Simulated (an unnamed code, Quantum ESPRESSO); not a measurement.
# Screening and band shifts of 2H-MoSSe, 1 layer, part 3 of 6

Wanted: polarisability and gap of 2H-MoSSe, 1 layer against a perpendicular field.

Quantum ESPRESSO 7.5; plane-wave DFT, LDA, GBRV ultrasoft pseudopotentials; geometry and cross-check by the unnamed code with PAW datasets.

So far. Step 3 (SCF with pw.x: no field): The run needed 12 iterations to bring the estimated error under 1e-09 Ry; the largest force on any atom, held or free, is 0.64 eV/Å. Step 4 (Electrostatic potential): The vacuum is flat to 0.1 meV/Å, so its level is well defined. Inside the slab the curve depends on the local part of the pseudopotentials; only the vacuum level has a meaning of its own.

### 5. Band structure: no field

The density is frozen and the levels are solved along a path.

File f0.bands.in:

```
&control
  prefix = 'f0.bands'
  outdir = './out'
  pseudo_dir = './pseudo'
  calculation = 'bands'
  tefield = .true.
  dipfield = .true.
/
&system
  ibrav = 0
  nat = 3
  ntyp = 3
  ecutwfc = 40
  ecutrho = 200
  occupations = 'smearing'
  smearing = 'fd'
  degauss = 0.004
  edir = 3
  emaxpos = 0.97
  eopreg = 0.04
  eamp = 0.0
  nbnd = 19
/
&electrons
  conv_thr = 1e-07
  mixing_beta = 0.4
  electron_maxstep = 120
  mixing_mode = 'local-TF'
/
ATOMIC_SPECIES
  Se  78.9710  se_lda_v1.uspp.F.UPF
  Mo  95.9500  mo_lda_v1.uspp.F.UPF
  S   32.0600  s_lda_v1.4.uspp.F.UPF
CELL_PARAMETERS angstrom
  3.25131472857759 0.00000000000000 -0.00000000000000
  -1.62565736428879 2.81572115064670 0.00000000000000
  -0.00000000000000 -0.00000000000000 20.39307137820000
ATOMIC_POSITIONS crystal
  Se  0.333333333333 0.666666666667 0.421149316812
  Mo  0.000000000000 -0.000000000000 0.504701046526
  S   0.333333333333 0.666666666667 0.579636293161
K_POINTS crystal_b
4
  0.0000000000 0.0000000000 0.0000000000 14
  0.5000000000 0.0000000000 0.0000000000 14
  0.3333333333 0.3333333333 0.0000000000 14
  0.0000000000 0.0000000000 0.0000000000 1
```

The run is started by

```sh
> cp -r out/f0.save out/f0.bands.save
> cp out/f0.xml out/f0.bands.xml
> OMP_NUM_THREADS=1 mpirun -n 4 pw.x -nk 4 -in f0.bands.in > f0.bands.out
```

Log:

```text
[banner, memory and clock lines left out]
Program PWSCF v.7.5 starts

          URL

     Presently no symmetry can be used with electric field

     Atomic positions and unit cell read from directory:
     ./out/f0.bands.save/

     G-vector sticks info

     bravais-lattice index     =            0
     lattice parameter (alat)  =       6.1441  a.u.
     unit-cell volume          =    1259.8763 (a.u.)^3
     number of atoms/cell      =            3
     number of atomic types    =            3
     number of electrons       =        26.00
     number of Kohn-Sham states=           19
     kinetic-energy cutoff     =      40.0000  Ry
     charge density cutoff     =     200.0000  Ry
     Exchange-correlation=  SLA  PZ   NOGX NOGC
                           (   1   1   0   0   0   0   0)

     celldm(1)=   6.144094  celldm(2)=   0.000000  celldm(3)=   0.000000
     celldm(4)=   0.000000  celldm(5)=   0.000000  celldm(6)=   0.000000

     crystal axes: (cart. coord. in units of alat)
               a(1) = (   1.000000   0.000000  -0.000000 )
               a(2) = (  -0.500000   0.866025   0.000000 )
               a(3) = (  -0.000000  -0.000000   6.272254 )

     reciprocal axes: (cart. coord. in units 2 pi/alat)
               b(1) = (  1.000000  0.577350  0.000000 )
               b(2) = (  0.000000  1.154701  0.000000 )
               b(3) = (  0.000000  0.000000  0.159432 )

     PseudoPot. # 1 for Se read from file:
     ./pseudo/se_lda_v1.uspp.F.UPF
     Pseudo is Ultrasoft + core correction, Zval =  6.0
     Generated by new atomic code, or converted to UPF format
     Using radial grid of  877 points,  6 beta functions with:
                l(1) =   0
                l(2) =   0
                l(3) =   1
                l(4) =   1
                l(5) =   2
                l(6) =   2
     Q(r) pseudized with  8 coefficients,  rinner =    1.300   1.300   1.300
                                                       1.300   1.300

     PseudoPot. # 2 for Mo read from file:
     ./pseudo/mo_lda_v1.uspp.F.UPF
     Pseudo is Ultrasoft + core correction, Zval = 14.0
     Generated by new atomic code, or converted to UPF format
     Using radial grid of  889 points,  6 beta functions with:
                l(1) =   0
                l(2) =   0
                l(3) =   1
                l(4) =   1
                l(5) =   2
                l(6) =   2
     Q(r) pseudized with  6 coefficients,  rinner =    1.000   1.000   1.000
                                                       1.000   1.000

     PseudoPot. # 3 for S  read from file:
     ./pseudo/s_lda_v1.4.uspp.F.UPF
     Pseudo is Ultrasoft + core correction, Zval =  6.0
     Generated by new atomic code, or converted to UPF format
     Using radial grid of  907 points,  6 beta functions with:
                l(1) =   0
                l(2) =   0
                l(3) =   1
                l(4) =   1
                l(5) =   2
                l(6) =   2
     Q(r) pseudized with  8 coefficients,  rinner =    1.300   1.300   1.300
                                                       1.300   1.300

     atomic species   valence    mass     pseudopotential
     Se                6.00    78.97100     Se( 1.00)
     Mo               14.00    95.95000     Mo( 1.00)
     S                 6.00    32.06000     S ( 1.00)

     No symmetry found

   Cartesian axes

     site n.     atom                  positions (alat units)
         1        Se     tau(   1) = (  -0.0000000   0.5773503   2.6415554  )
         2        Mo     tau(   2) = (   0.0000000   0.0000000   3.1656131  )
         3        S      tau(   3) = (  -0.0000000   0.5773503   3.6356260  )

     number of k points=    43  Fermi-Dirac smearing, width (Ry)=  0.0040
                       cart. coord. in units 2pi/alat
        k(    1) = (   0.0000000   0.0000000   0.0000000), wk =   0.0465116
        k(    2) = (   0.0357143   0.0206197   0.0000000), wk =   0.0465116
        k(    3) = (   0.0714286   0.0412393   0.0000000), wk =   0.0465116
        k(    4) = (   0.1071429   0.0618590   0.0000000), wk =   0.0465116
        k(    5) = (   0.1428571   0.0824786   0.0000000), wk =   0.0465116
        k(    6) = (   0.1785714   0.1030983   0.0000000), wk =   0.0465116
        k(    7) = (   0.2142857   0.1237179   0.0000000), wk =   0.0465116
        k(    8) = (   0.2500000   0.1443376   0.0000000), wk =   0.0465116
        k(    9) = (   0.2857143   0.1649572   0.0000000), wk =   0.0465116
        k(   10) = (   0.3214286   0.1855769   0.0000000), wk =   0.0465116
        k(   11) = (   0.3571429   0.2061965   0.0000000), wk =   0.0465116
        k(   12) = (   0.3928571   0.2268162   0.0000000), wk =   0.0465116
        k(   13) = (   0.4285714   0.2474358   0.0000000), wk =   0.0465116
        k(   14) = (   0.4642857   0.2680555   0.0000000), wk =   0.0465116
        k(   15) = (   0.5000000   0.2886751   0.0000000), wk =   0.0465116
        k(   16) = (   0.4880952   0.3092948   0.0000000), wk =   0.0465116
        k(   17) = (   0.4761905   0.3299144   0.0000000), wk =   0.0465116
        k(   18) = (   0.4642857   0.3505341   0.0000000), wk =   0.0465116
        k(   19) = (   0.4523810   0.3711537   0.0000000), wk =   0.0465116
        k(   20) = (   0.4404762   0.3917734   0.0000000), wk =   0.0465116
        k(   21) = (   0.4285714   0.4123930   0.0000000), wk =   0.0465116
        k(   22) = (   0.4166667   0.4330127   0.0000000), wk =   0.0465116
        k(   23) = (   0.4047619   0.4536324   0.0000000), wk =   0.0465116
        k(   24) = (   0.3928571   0.4742520   0.0000000), wk =   0.0465116
        k(   25) = (   0.3809524   0.4948717   0.0000000), wk =   0.0465116
        k(   26) = (   0.3690476   0.5154913   0.0000000), wk =   0.0465116
        k(   27) = (   0.3571429   0.5361110   0.0000000), wk =   0.0465116
        k(   28) = (   0.3452381   0.5567306   0.0000000), wk =   0.0465116
        k(   29) = (   0.3333333   0.5773503   0.0000000), wk =   0.0465116
        k(   30) = (   0.3095238   0.5361110   0.0000000), wk =   0.0465116
        k(   31) = (   0.2857143   0.4948717   0.0000000), wk =   0.0465116
        k(   32) = (   0.2619048   0.4536324   0.0000000), wk =   0.0465116
        k(   33) = (   0.2380952   0.4123930   0.0000000), wk =   0.0465116
        k(   34) = (   0.2142857   0.3711537   0.0000000), wk =   0.0465116
        k(   35) = (   0.1904762   0.3299144   0.0000000), wk =   0.0465116
        k(   36) = (   0.1666667   0.2886751   0.0000000), wk =   0.0465116
        k(   37) = (   0.1428571   0.2474358   0.0000000), wk =   0.0465116
        k(   38) = (   0.1190476   0.2061965   0.0000000), wk =   0.0465116
[...]
k = 0.3571 0.2062 0.0000 (  5370 PWs)   bands (ev):

   -61.7028 -35.9755 -35.8745 -35.7869 -13.8545 -13.2038  -6.1961  -5.2891
    -4.8190  -3.7699  -2.7357  -2.0438  -1.9204   1.0508   1.0962   2.2914
     3.0018   5.7080   6.1394

          k = 0.3929 0.2268 0.0000 (  5380 PWs)   bands (ev):

   -61.7005 -35.9989 -35.8696 -35.7924 -13.6867 -13.1222  -6.3993  -5.4949
    -4.8310  -3.8619  -2.7978  -1.9290  -1.8568   1.0276   1.2139   2.4335
     3.0614   5.4360   6.2113

          k = 0.4286 0.2474 0.0000 (  5392 PWs)   bands (ev):

   -61.6988 -36.0165 -35.8660 -35.7966 -13.5547 -13.0573  -6.5700  -5.6496
    -4.8530  -3.9298  -2.8404  -1.8447  -1.7590   1.0232   1.3263   2.5302
     3.1015   5.0538   6.4105

          k = 0.4643 0.2681 0.0000 (  5398 PWs)   bands (ev):

   -61.6977 -36.0274 -35.8637 -35.7991 -13.4702 -13.0149  -6.6833  -5.7447
    -4.8739  -3.9713  -2.8653  -1.7939  -1.6743   1.0268   1.4117   2.5809
     3.1244   4.7848   6.5371

          k = 0.5000 0.2887 0.0000 (  5408 PWs)   bands (ev):

   -61.6974 -36.0311 -35.8629 -35.8000 -13.4411 -13.0001  -6.7230  -5.7768
    -4.8823  -3.9853  -2.8735  -1.7769  -1.6412   1.0293   1.4446   2.5955
     3.1318   4.6885   6.5709

          k = 0.4881 0.3093 0.0000 (  5404 PWs)   bands (ev):

   -61.6973 -36.0305 -35.8628 -35.8011 -13.4385 -12.9983  -6.7150  -5.7796
    -4.8802  -3.9898  -2.8716  -1.8763  -1.5738   1.0317   1.4486   2.6053
     3.1009   4.7015   6.6190

          k = 0.4762 0.3299 0.0000 (  5404 PWs)   bands (ev):

   -61.6972 -36.0290 -35.8626 -35.8042 -13.4306 -12.9929  -6.6913  -5.7885
    -4.8740  -4.0023  -2.8665  -2.0516  -1.4915   1.0370   1.4618   2.6334
     3.0162   4.7379   6.7540

          k = 0.4643 0.3505 0.0000 (  5394 PWs)   bands (ev):

   -61.6970 -36.0264 -35.8621 -35.8094 -13.4178 -12.9842  -6.6520  -5.8036
    -4.8638  -4.0195  -2.8605  -2.2612  -1.4284   1.0393   1.4872   2.6712
     2.9016   4.7918   6.9288

          k = 0.4524 0.3712 0.0000 (  5404 PWs)   bands (ev):

   -61.6968 -36.0228 -35.8616 -35.8165 -13.4005 -12.9725  -6.5976  -5.8255
    -4.8502  -4.0376  -2.8573  -2.4960  -1.3822   1.0316   1.5281   2.6609
     2.8310   4.8577   7.0961

          k = 0.4405 0.3918 0.0000 (  5400 PWs)   bands (ev):

   -61.6965 -36.0183 -35.8609 -35.8253 -13.3792 -12.9581  -6.5289  -5.8542
    -4.8337  -4.0523  -2.8678  -2.7410  -1.3472   1.0090   1.5855   2.5394
     2.8802   4.9318   7.2574

          k = 0.4286 0.4124 0.0000 (  5396 PWs)   bands (ev):

   -61.6961 -36.0128 -35.8602 -35.8355 -13.3548 -12.9417  -6.4470  -5.8890
    -4.8153  -4.0602  -3.0365  -2.8470  -1.3180   0.9701   1.6568   2.3954
     2.9687   5.0120   7.3857

          k = 0.4167 0.4330 0.0000 (  5398 PWs)   bands (ev):

   -61.6957 -36.0065 -35.8593 -35.8470 -13.3282 -12.9239  -6.3536  -5.9281
    -4.7964  -4.0593  -3.3046  -2.8673  -1.2896   0.9164   1.7365   2.2612
     3.0686   5.0977   7.4668

          k = 0.4048 0.4536 0.0000 (  5394 PWs)   bands (ev):

   -61.6953 -35.9995 -35.8594 -35.8585 -13.3004 -12.9054  -6.2529  -5.9665
    -4.7793  -4.0492  -3.5741  -2.8924  -1.2583   0.8511   1.8149   2.1503
     3.1714   5.1890   7.4005

          k = 0.3929 0.4743 0.0000 (  5392 PWs)   bands (ev):

   -61.6949 -35.9918 -35.8722 -35.8577 -13.2729 -12.8872  -6.1598  -5.9882
    -4.7680  -4.0324  -3.8303  -2.9254  -1.2223   0.7783   1.8695   2.0842
     3.2703   5.2865   7.1417

          k = 0.3810 0.4949 0.0000 (  5392 PWs)   bands (ev):

   -61.6946 -35.9836 -35.8852 -35.8569 -13.2469 -12.8700  -6.1255  -5.9411
    -4.7702  -4.0853  -3.9853  -2.9651  -1.1814   0.7028   1.8647   2.0953
     3.3594   5.3910   6.8503

          k = 0.3690 0.5155 0.0000 (  5400 PWs)   bands (ev):

   -61.6943 -35.9751 -35.8978 -35.8562 -13.2239 -12.8550  -6.1449  -5.8311
    -4.8007  -4.2656  -3.9636  -3.0078  -1.1382   0.6306   1.8276   2.1512
     3.4335   5.5030   6.5721

          k = 0.3571 0.5361 0.0000 (  5406 PWs)   bands (ev):

   -61.6940 -35.9669 -35.9093 -35.8557 -13.2055 -12.8430  -6.1708  -5.7093
    -4.8752  -4.3838  -3.9345  -3.0480  -1.0977   0.5690   1.7952   2.2080
     3.4885   5.6220   6.3228

          k = 0.3452 0.5567 0.0000 (  5404 PWs)   bands (ev):

   -61.6939 -35.9601 -35.9183 -35.8553 -13.1934 -12.8352  -6.1897  -5.6043
    -4.9718  -4.4346  -3.9117  -3.0781  -1.0675   0.5264   1.7762   2.2484
     3.5219   5.7423   6.1185

          k = 0.3333 0.5774 0.0000 (  5412 PWs)   bands (ev):

   -61.6938 -35.9572 -35.9219 -35.8552 -13.1890 -12.8324  -6.1967  -5.5585
    -5.0201  -4.4462  -3.9028  -3.0898  -1.0559   0.5108   1.7704   2.2633
     3.5328   5.8159   6.0153

          k = 0.3095 0.5361 0.0000 (  5394 PWs)   bands (ev):

   -61.6941 -35.9651 -35.9105 -35.8558 -13.2092 -12.8450  -6.1647  -5.6935
    -4.8559  -4.4182  -3.9406  -3.0380  -1.1077   0.5745   1.7843   2.1986
     3.4943   5.7029   6.2530

          k = 0.2857 0.4949 0.0000 (  5382 PWs)   bands (ev):

   -61.6949 -35.9747 -35.8901 -35.8576 -13.2752 -12.8847  -6.0656  -5.8673
    -4.6219  -4.3088  -4.0283  -2.8999  -1.2431   0.7297   1.7791   2.0371
     3.4027   5.7227   6.5915

          k = 0.2619 0.4536 0.0000 (  5378 PWs)   bands (ev):

   -61.6964 -35.9775 -35.8680 -35.8608 -13.3914 -12.9512  -5.9984  -5.8515
    -4.5476  -4.1370  -4.0118  -2.7188  -1.4051   0.8834   1.6278   1.9309
     3.3007   5.8968   6.8866

          k = 0.2381 0.4124 0.0000 (  5374 PWs)   bands (ev):

   -61.6985 -35.9717 -35.8654 -35.8462 -13.5554 -13.0402  -5.9949  -5.6028
    -4.5795  -4.1846  -3.6743  -2.5311  -1.5421   0.9235   1.4300   1.8669
     3.2203   6.1340   6.8007

          k = 0.2143 0.3712 0.0000 (  5392 PWs)   bands (ev):

   -61.7013 -35.9572 -35.8713 -35.8253 -13.7580 -13.1456  -5.9219  -5.2786
    -4.6636  -4.1950  -3.3316  -2.3657  -1.6271   0.8102   1.3383   1.7709
     3.1589   6.0930   6.7263

          k = 0.1905 0.3299 0.0000 (  5392 PWs)   bands (ev):

   -61.7045 -35.9347 -35.8783 -35.8059 -13.9855 -13.2607  -5.8069  -4.9138
    -4.7559  -4.1523  -3.0260  -2.2451  -1.6533   0.6919   1.2866   1.6550
     3.0849   5.7052   6.4041

          k = 0.1667 0.2887 0.0000 (  5384 PWs)   bands (ev):

   -61.7081 -35.9058 -35.8861 -35.7883 -14.2228 -13.3792  -5.7197  -4.8372
    -4.4957  -4.0371  -2.8102  -2.1629  -1.6206   0.6664   1.2529   1.5430
     2.9681   5.2915   5.9823

          k = 0.1429 0.2474 0.0000 (  5366 PWs)   bands (ev):

   -61.7119 -35.8942 -35.8724 -35.7729 -14.4556 -13.4949  -5.7501  -4.7558
    -4.1494  -3.8140  -2.7451  -2.0750  -1.5303   0.7314   1.2789   1.4561
     2.7989   4.9102   5.5952

          k = 0.1190 0.2062 0.0000 (  5348 PWs)   bands (ev):

   -61.7155 -35.9021 -35.8375 -35.7598 -14.6719 -13.6025  -5.8907  -4.5448
    -3.8781  -3.5110  -2.7792  -2.0031  -1.3921   0.8601   1.3671   1.4397
     2.5881   4.5754   5.2574

          k = 0.0952 0.1650 0.0000 (  5360 PWs)   bands (ev):

   -61.7189 -35.9095 -35.8036 -35.7491 -14.8616 -13.6970  -6.0687  -4.2740
    -3.6276  -3.3159  -2.7433  -1.9911  -1.2446   1.0561   1.4115   1.5906
     2.3598   4.2924   4.9748

          k = 0.0714 0.1237 0.0000 (  5367 PWs)   bands (ev):

   -61.7218 -35.9157 -35.7736 -35.7407 -15.0170 -13.7747  -6.2367  -3.9935
    -3.3982  -3.3060  -2.5622  -2.0341  -1.1327   1.3214   1.5073   1.7695
     2.1462   4.0625   4.7501

          k = 0.0476 0.0825 0.0000 (  5387 PWs)   bands (ev):

   -61.7241 -35.9205 -35.7501 -35.7348 -15.1322 -13.8324  -6.3698  -3.7396
    -3.4086  -3.1435  -2.3808  -2.1115  -1.0698   1.5723   1.7058   1.8754
     2.0146   3.8836   4.5831

          k = 0.0238 0.0412 0.0000 (  5381 PWs)   bands (ev):

   -61.7255 -35.9235 -35.7352 -35.7312 -15.2029 -13.8679  -6.4545  -3.5531
    -3.4624  -2.9830  -2.2683  -2.1934  -1.0433   1.7161   1.8051   1.9728
     2.0594   3.7565   4.4689

          k = 0.0000 0.0000 0.0000 (  5405 PWs)   bands (ev):

   -61.7259 -35.9245 -35.7300 -35.7300 -15.2268 -13.8799  -6.4835  -3.4824
    -3.4824  -2.9211  -2.2316  -2.2316  -1.0368   1.7696   1.7696   2.0885
     2.0885   3.7051   4.4205

     XML data file, pseudopotentials, collected wavefunctions

[key lines of the parts left out:]
Dipole field         -0.0007 Ry au,
```

This step gave:

- conduction bottom, on the run's zero: 0.5108 eV
- gap by band count: 1.548 eV

Band numbers count within the set of bands kept for display. The electronic bands at the labelled points (eV, zero at the highest filled level of the SCF mesh; v1 is the highest filled band, c1 the lowest empty one):

```
point     v4     v3     v2     v1    c1    c2    c3    c4
    Γ  -1.88  -1.19  -1.19   0.00  2.81  2.81  3.13  3.13
    M  -2.95  -1.84  -0.74  -0.60  2.07  2.48  3.63  4.17
    K  -3.41  -2.87  -2.05  -0.02  1.55  2.81  3.30  4.57
    Γ  -1.88  -1.19  -1.19   0.00  2.81  2.81  3.13  3.13
```

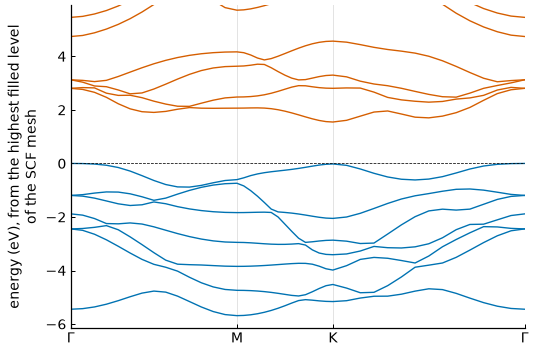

Electronic bands along the path; lines of filled and empty bands in two colours.

Along this path the valence top lies at Γ and the conduction bottom at K. The valence levels at Γ and K lie only 0.02 eV apart, so strain, functional or spin-orbit coupling can change their order; in real monolayers of this family spin-orbit coupling lifts K.

### 6. Self-consistent run: field 0.1 V/Å

eamp is the field in Hartree atomic units (1 a.u. = 51.42 V/Å). With dipfield on, it is the field in the vacuum beside an isolated sheet. The run starts from the density of the one before.

File f1.in:

```
&control
  prefix = 'f1'
  outdir = './out'
  pseudo_dir = './pseudo'
  calculation = 'scf'
  tprnfor = .true.
  tefield = .true.
  dipfield = .true.
/
&system
  ibrav = 0
  nat = 3
  ntyp = 3
  ecutwfc = 40
  ecutrho = 200
  occupations = 'smearing'
  smearing = 'fd'
  degauss = 0.004
  edir = 3
  emaxpos = 0.97
  eopreg = 0.04
  eamp = 0.00194469
/
&electrons
  conv_thr = 1e-09
  mixing_beta = 0.4
  electron_maxstep = 120
  mixing_mode = 'plain'
  startingpot = 'file'
/
ATOMIC_SPECIES
  Se  78.9710  se_lda_v1.uspp.F.UPF
  Mo  95.9500  mo_lda_v1.uspp.F.UPF
  S   32.0600  s_lda_v1.4.uspp.F.UPF
CELL_PARAMETERS angstrom
  3.25131472857759 0.00000000000000 -0.00000000000000
  -1.62565736428879 2.81572115064670 0.00000000000000
  -0.00000000000000 -0.00000000000000 20.39307137820000
ATOMIC_POSITIONS crystal
  Se  0.333333333333 0.666666666667 0.421149316812
  Mo  0.000000000000 -0.000000000000 0.504701046526
  S   0.333333333333 0.666666666667 0.579636293161
K_POINTS automatic
  12 12 1 0 0 0
```

The run is started by

```sh
> cp -r out/f0.save out/f1.save
> OMP_NUM_THREADS=1 mpirun -n 4 pw.x -nk 4 -in f1.in > f1.out
```

Log:

```text
[banner, memory and clock lines left out]
Program PWSCF v.7.5 starts
[...]
number of electrons       =        26.00
     number of Kohn-Sham states=           17
     kinetic-energy cutoff     =      40.0000  Ry
     charge density cutoff     =     200.0000  Ry
[...]
number of k points=    74  Fermi-Dirac smearing, width (Ry)=  0.0040
[...]
Dense  grid:    60107 G-vectors     FFT dimensions: (  27,  27, 180)
[...]
The initial density is read from file :
[...]
negative rho (up, down):  3.114E-03 0.000E+00
[...]
Starting wfcs are   21 randomized atomic wfcs
[...]
negative rho (up, down):  3.113E-03 0.000E+00
[...]
estimated scf accuracy    <       0.00978123 Ry
[...]
negative rho (up, down):  3.116E-03 0.000E+00
[...]
estimated scf accuracy    <       0.12776893 Ry
[...]
negative rho (up, down):  3.115E-03 0.000E+00
[...]
estimated scf accuracy    <       0.00018392 Ry
[...]
negative rho (up, down):  3.114E-03 0.000E+00
[...]
estimated scf accuracy    <       0.00000919 Ry
[...]
negative rho (up, down):  3.114E-03 0.000E+00
[...]
estimated scf accuracy    <       0.00000353 Ry
[...]
negative rho (up, down):  3.114E-03 0.000E+00
[...]
estimated scf accuracy    <       0.00000006 Ry
[...]
negative rho (up, down):  3.114E-03 0.000E+00
[...]
estimated scf accuracy    <          8.0E-09 Ry
[...]
negative rho (up, down):  3.114E-03 0.000E+00
[...]
estimated scf accuracy    <          1.2E-09 Ry
[...]
negative rho (up, down):  3.114E-03 0.000E+00
[...]
Computed dipole along edir(3) :
        Dipole               -0.0175 Ry au,         -0.0446 Debye
        Dipole field         -0.0002 Ry au,
        E field amplitude [Ha a.u.]:  1.9447E-03
        Potential amp.        0.1568 Ry
        Total length         36.9958 bohr
[...]
the Fermi energy is    -0.2276 ev
!    total energy              =    -206.95075695 Ry
     estimated scf accuracy    <          2.0E-10 Ry
     smearing contrib. (-TS)   =      -0.00000001 Ry
     internal energy E=F+TS    =    -206.95075694 Ry
[...]
one-electron contribution =   -1088.75216373 Ry
     hartree contribution      =     544.87410159 Ry
     xc contribution           =     -56.92973765 Ry
     ewald contribution        =     393.85697151 Ry
     electric field correction =       0.00007133 Ry
     convergence has been achieved in   9 iterations
     negative rho (up, down):  3.114E-03 0.000E+00
[...]
Total force =     0.034348     Total SCF correction =     0.000077
[...]
```

Numbers from this step:

- free energy: -2815.7085 eV
- Fermi energy: -0.2276 eV
- dipole along the normal: -0.009285 e·Å
- valence top, on the run's zero: -1.019 eV
- conduction bottom, on the run's zero: 0.5202 eV
- gap by band count: 1.540 eV

The dipole goes from -0.0363 to -0.0093 e Å, 0.2700 e Å per V/Å.

(Part 3 of 6 ends here.)

[Logs are printed without paths, hosts, clocks, repeated set-up lines and the standing remarks that a program may print on its own settings, such as how far it seeks lower states.]

[Hosts, paths, dates, database ids (printed as entryN), source tags and the programs' standing remarks are cut or masked in the printed files.]

[Maps of the electrostatic potential energy from the unnamed code leave out the sawtooth potential of an applied field or a dipole correction, so their vacuum need not be flat; planar profiles and work functions include it.]
